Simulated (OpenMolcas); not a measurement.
# A workflow on [BH3]− (SMILES [BH3-])

Wanted: the energy (ROHF/STO-3G), then a single-point energy (CASSCF(3,3)/STO-3G), then the energy (CASPT2(3,3)/STO-3G), then the energy (SC-NEVPT2(3,3)/STO-3G), then a single-point energy (MRCI(3,3)/STO-3G) of [BH3]−. 

The calculation is run with OpenMolcas 26.06.

1 further run of the same task is left out (set aside as unsound or not needed).

## Step 1: The structure to begin with

[BH3]−: 4 atoms, total charge -1, spin state doublet. SMILES: `[BH3-]`. The coordinates come from a GFN2-xTB relaxation.

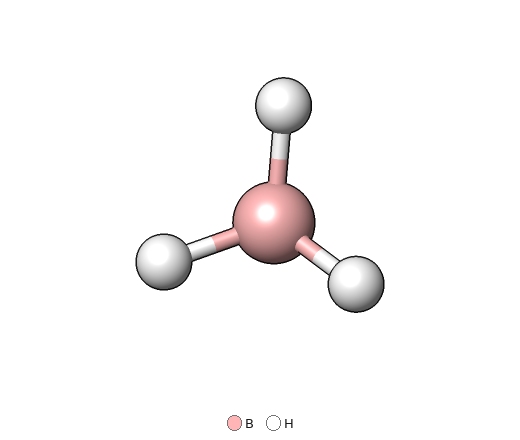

Viewed from a chosen angle; boron pink, hydrogen white.

## Step 2: A single-point energy at ROHF/STO-3G (run 1)

coord.xyz reads:

```xyz
4

B      0.150430    -0.037330    -0.233800
H      0.917080     0.452560     0.628490
H     -0.279230    -1.161080     0.118390
H     -0.788270     0.745860    -0.513080
```

step1.input reads:

```
* BH3 Hartree-Fock
>>> EXPORT MOLCAS_PRINT=2
&GATEWAY
BasLib
$CurrDir
Coord
coord.xyz
Basis
STO-3G
Group
NoSym
&SEWARD
&SCF
UHF
Charge
-1
Spin
2
Scramble
0.25
PrOrbitals
1 1
&RASSCF
FileOrb
$Project.UnaOrb
Spin
2
Nactel
1 0 0
Inactive
4
Ras2
1
OutOrbitals
Canonical
OrbListing
Nothing
```

The basis set STO-3G is read from a file made from the Basis Set Exchange's data (not shown).

The run is started by

```
$ export MOLCAS_MEM=1860
$ pymolcas step1.input > step1.log
```

Log:

```text
--- Start Module: gateway ---
[...]
--- Stop Module: gateway /rc=_RC_ALL_IS_WELL_ ---
[...]
      Basis functions            8
[...]
--- Start Module: scf ---
[...]
       Convergence after  12 Iterations
[...]
::    Total SCF energy                                -25.8645771206
[...]
      Total spin, S                                     0.5037204289
[...]
--- Stop Module: scf /rc=_RC_ALL_IS_WELL_ ---
--- Start Module: rasscf ---
[...]
      Number of active orbitals                  1
[...]
      Spin quantum number                      0.5
[...]
      Active orbitals                            1
[...]
      Number of CSFs                             1
[...]
      Number of root(s) required                 1
[...]
      Convergence after  5 iterations
[...]
      printout of CI-coefficients larger than  0.05 for root  1
      energy=     -25.863003
      conf/sym  1     Coeff  Weight
             1  u   1.00000 1.00000
      Natural orbitals and occupation numbers for root  1
      sym 1:   1.000000
      ************************************************************************************************************************
      *                                                    Final results                                                     *
[...]
::    RASSCF root number  1 Total energy:    -25.86300277
[...]
      Total electronic charge=    9.000000
      Total            charge=   -1.000000
[...]
      Dipole Moment (debye):
      Origin of the operator (angstrom)=    0.1072   -0.0266   -0.1666
                   X=  2.6390E-01               Y= -6.5362E-02               Z= -4.0809E-01           Total=  4.9036E-01
      Center of Charge (angstrom)
[...]
--- Stop Module: rasscf /rc=_RC_ALL_IS_WELL_ ---
[...]
```

Run time: 2.3 s. Hardware: 1 thread of Arm Neoverse V1, shared host; peak memory 0.37 GiB.

## Step 3: The energy at CASSCF(3,3)/STO-3G (run 2)

coord.xyz is that of step 2.

step2.input reads:

```
&GATEWAY
BASLIB=$CurrDir
COORD=coord.xyz
BASIS=STO-3G
GROUP=NoSym
&SEWARD
&RASSCF
FILEORB=$CurrDir/step1.RasOrb
SPIN=2
NACTEL=3 0 0
INACTIVE=3
RAS2=3
ORBLISTING=Nothing
ORBAPPEAR=Compact
```

The basis set STO-3G is read from a file made from the Basis Set Exchange's data (not shown).

The run is started by

```
$ export MOLCAS_MEM=1860
$ pymolcas step2.input > step2.log
```

Log:

```text
--- Start Module: gateway ---
[...]
--- Stop Module: gateway /rc=_RC_ALL_IS_WELL_ ---
--- Start Module: seward ---
[...]
      Basis functions            8
--- Stop Module: seward /rc=_RC_ALL_IS_WELL_ ---
--- Start Module: rasscf ---
[...]
      Number of active orbitals                  3
[...]
      Spin quantum number                      0.5
[...]
      Active orbitals                            3
[...]
      Number of CSFs                             8
[...]
      Number of root(s) required                 1
[...]
      Convergence after 14 iterations
[...]
      printout of CI-coefficients larger than  0.05 for root  1
      energy=     -25.879154
      conf/sym  111     Coeff  Weight
             1  2u0   0.99423 0.98849
             8  0u2   0.09569 0.00916
      Natural orbitals and occupation numbers for root  1
      sym 1:   1.978989   1.000088   0.020923
      ************************************************************************************************************************
      *                                                    Final results                                                     *
[...]
::    RASSCF root number  1 Total energy:    -25.87915392
[...]
      Total electronic charge=    9.000000
      Total            charge=   -1.000000
[...]
      Dipole Moment (debye):
      Origin of the operator (angstrom)=    0.1072   -0.0266   -0.1666
                   X=  1.9494E-01               Y= -2.4418E-03               Z= -4.4575E-01           Total=  4.8652E-01
      Center of Charge (angstrom)
[...]
--- Stop Module: rasscf /rc=_RC_ALL_IS_WELL_ ---
[...]
```

It took 1.8 s on 1 thread of Arm Neoverse V1, shared host; peak memory 0.37 GiB.

## Step 4: The energy at CASPT2(3,3)/STO-3G (run 3)

coord.xyz is that of step 3.

step3.input reads:

```
>>> EXPORT MOLCAS_PRINT=2
&GATEWAY
BasLib=$CurrDir
Coord=coord.xyz
Basis=STO-3G
Group=NoSym
&SEWARD
&RASSCF
FileOrb=$CurrDir/step2.RasOrb
Spin=2
Nactel=3 0 0
Inactive=3
Ras2=3
OrbListing=Nothing
OrbAppear=Compact
&CASPT2
Imaginary=0.1
Frozen=1
```

The basis set STO-3G is read from a file made from the Basis Set Exchange's data (not shown).

The run is started by

```
$ export MOLCAS_MEM=1860
$ pymolcas step3.input > step3.log
```

Log:

```text
--- Start Module: gateway ---
[...]
--- Stop Module: gateway /rc=_RC_ALL_IS_WELL_ ---
[...]
      Basis functions            8
[...]
--- Start Module: rasscf ---
[...]
      Number of active orbitals                  3
[...]
      Spin quantum number                      0.5
[...]
      Active orbitals                            3
[...]
      Number of CSFs                             8
[...]
      Number of root(s) required                 1
[...]
      Convergence after  4 iterations
[...]
      printout of CI-coefficients larger than  0.05 for root  1
      energy=     -25.879154
      conf/sym  111     Coeff  Weight
             1  2u0   0.99423 0.98849
             8  0u2   0.09569 0.00916
      Natural orbitals and occupation numbers for root  1
      sym 1:   1.978989   1.000088   0.020923
      ************************************************************************************************************************
      *                                                    Final results                                                     *
[...]
::    RASSCF root number  1 Total energy:    -25.87915392
[...]
      Total electronic charge=    9.000000
      Total            charge=   -1.000000
[...]
      Dipole Moment (debye):
      Origin of the operator (angstrom)=    0.1072   -0.0266   -0.1666
                   X=  1.9494E-01               Y= -2.4433E-03               Z= -4.4575E-01           Total=  4.8652E-01
      Center of Charge (angstrom)
[...]
--- Stop Module: rasscf /rc=_RC_ALL_IS_WELL_ ---
--- Start Module: caspt2 ---
[...]
 ###    WARNING: User changed nr of frozen orbitals.                         ###
 ###############################################################################
[...]
      E2 (Variational):          -0.0249780000
      Total energy:             -25.9041319186
[...]
      Reference weight:           0.98939
[...]
::    CASPT2 Root  1     Total energy:    -25.90413192
[...]
--- Stop Module: caspt2 /rc=_RC_ALL_IS_WELL_ ---
[...]
```

Run time: 1.7 s. Hardware: 1 thread of Arm Neoverse V1, shared host; peak memory 0.37 GiB.

## Step 5: The energy at SC-NEVPT2(3,3)/STO-3G (run 4)

coord.xyz is that of step 4.

step4.inp reads:

```
&gateway
 baslib=$CurrDir
 coord=coord.xyz
 basis=STO-3G
 group=NoSym

&seward

&rasscf
 fileorb=$CurrDir/step2.RasOrb
 spin=2
 nactel=3 0 0
 inactive=3
 ras2=3
 orblisting=Nothing
 orbappear=Compact

&caspt2
 sc-nevpt2
 frozen=1
```

The basis set STO-3G is read from a file made from the Basis Set Exchange's data (not shown).

The run is started by

```
$ export MOLCAS_MEM=1860
$ pymolcas step4.inp > step4.log
```

Log:

```text
--- Start Module: gateway ---
[...]
--- Stop Module: gateway /rc=_RC_ALL_IS_WELL_ ---
[...]
      Basis functions            8
[...]
--- Start Module: rasscf ---
[...]
      Number of active orbitals                  3
[...]
      Spin quantum number                      0.5
[...]
      Active orbitals                            3
[...]
      Number of CSFs                             8
[...]
      Number of root(s) required                 1
[...]
      Convergence after  4 iterations
[...]
      printout of CI-coefficients larger than  0.05 for root  1
      energy=     -25.879154
      conf/sym  111     Coeff  Weight
             1  2u0   0.99423 0.98849
             8  0u2   0.09569 0.00916
      Natural orbitals and occupation numbers for root  1
      sym 1:   1.978989   1.000088   0.020923
      ************************************************************************************************************************
      *                                                    Final results                                                     *
[...]
::    RASSCF root number  1 Total energy:    -25.87915392
[...]
      Total electronic charge=    9.000000
      Total            charge=   -1.000000
[...]
      Dipole Moment (debye):
      Origin of the operator (angstrom)=    0.1072   -0.0266   -0.1666
                   X=  1.9494E-01               Y= -2.4433E-03               Z= -4.4575E-01           Total=  4.8652E-01
      Center of Charge (angstrom)
[...]
--- Stop Module: rasscf /rc=_RC_ALL_IS_WELL_ ---
--- Start Module: caspt2 ---
[...]
 ###    WARNING: User changed nr of frozen orbitals.                         ###
 ###############################################################################
[...]
      E2 (Variational):          -0.0252765400
[...]
      E2 (Variational):          -0.0250961013
      Total energy:             -25.9042500199
[...]
      Reference weight:           0.98924
[...]
::    SC-NEVPT2 Root  1     Total energy:    -25.90425002
[...]
--- Stop Module: caspt2 /rc=_RC_ALL_IS_WELL_ ---
[...]
```

It took 1.8 s on 1 thread of Arm Neoverse V1, shared host; peak memory 0.37 GiB.

## Step 6: The energy at MRCI(3,3)/STO-3G (run 5)

coord.xyz is that of step 5.

step5.inp reads:

```
* BH3 MRCI
&gateway
baslib=$CurrDir
coord=coord.xyz
basis=STO-3G
group=NoSym
&seward
&rasscf
fileorb=$CurrDir/step2.RasOrb
spin=2
nactel=3 0 0
inactive=3
ras2=3
orblisting=Nothing
orbappear=Compact
&motra
lumorb
frozen=1
&guga
electrons=7
spin=2
inactive=2
active=3
ciall=1
&mrci
sdci
```

The basis set STO-3G is read from a file made from the Basis Set Exchange's data (not shown).

The run is started by

```
$ export MOLCAS_MEM=1860
$ pymolcas step5.inp > step5.log
```

Log:

```text
--- Start Module: gateway ---
[...]
--- Stop Module: gateway /rc=_RC_ALL_IS_WELL_ ---
[...]
      Basis functions            8
[...]
      Number of active orbitals                  3
[...]
      Spin quantum number                      0.5
[...]
      Active orbitals                            3
[...]
      Number of CSFs                             8
[...]
      Number of root(s) required                 1
[...]
      Convergence after  4 iterations
[...]
      printout of CI-coefficients larger than  0.05 for root  1
      energy=     -25.879154
      conf/sym  111     Coeff  Weight
             1  2u0   0.99423 0.98849
             8  0u2   0.09569 0.00916
      Natural orbitals and occupation numbers for root  1
      sym 1:   1.978989   1.000088   0.020923
      ************************************************************************************************************************
      *                                                    Final results                                                     *
[...]
::    RASSCF root number  1 Total energy:    -25.87915392
[...]
      Dipole Moment (debye):
      Origin of the operator (angstrom)=    0.1072   -0.0266   -0.1666
                   X=  1.9494E-01               Y= -2.4433E-03               Z= -4.4575E-01           Total=  4.8652E-01
      Center of Charge (angstrom)
[...]
      *** WARNING: Default frozen orbitals is overwritten by user input.
      *** Default values:   1
[...]
--- Start Module: guga ---
[...]
--- Stop Module: guga /rc=_RC_ALL_IS_WELL_ ---
--- Start Module: mrci ---
[...]
       (But an ACPF correction will be computed)
       USE THE DEFAULT ACPF G-VALUE GFAC=  0.28571428571428570
[...]
                      CI ENERGY:   -25.91676794
[...]
                ACPF CORRECTION:    -0.00070035
[...]
      Total electronic charge=    9.000000
      Total            charge=   -1.000000
[...]
     ACPF CORRECTION:     -0.00070035
[...]
  CI State   1     Total energy:    -25.91676794     QDav:     -0.00098785     QACPF:     -0.00070035
[...]
--- Stop Module: mrci /rc=_RC_ALL_IS_WELL_ ---
[...]
```

Run time: 1.8 s. Hardware: 1 thread of Arm Neoverse V1, shared host; peak memory 0.37 GiB.

## Step 7: Outcome

```
                                  quantity         value
          run 1, ROHF/STO-3G: total energy  -25.86300 Eh
   run 2, CASSCF(3,3)/STO-3G: total energy  -25.87915 Eh
   run 3, CASPT2(3,3)/STO-3G: total energy  -25.90413 Eh
run 4, SC-NEVPT2(3,3)/STO-3G: total energy  -25.90425 Eh
     run 5, MRCI(3,3)/STO-3G: total energy  -25.91677 Eh
```
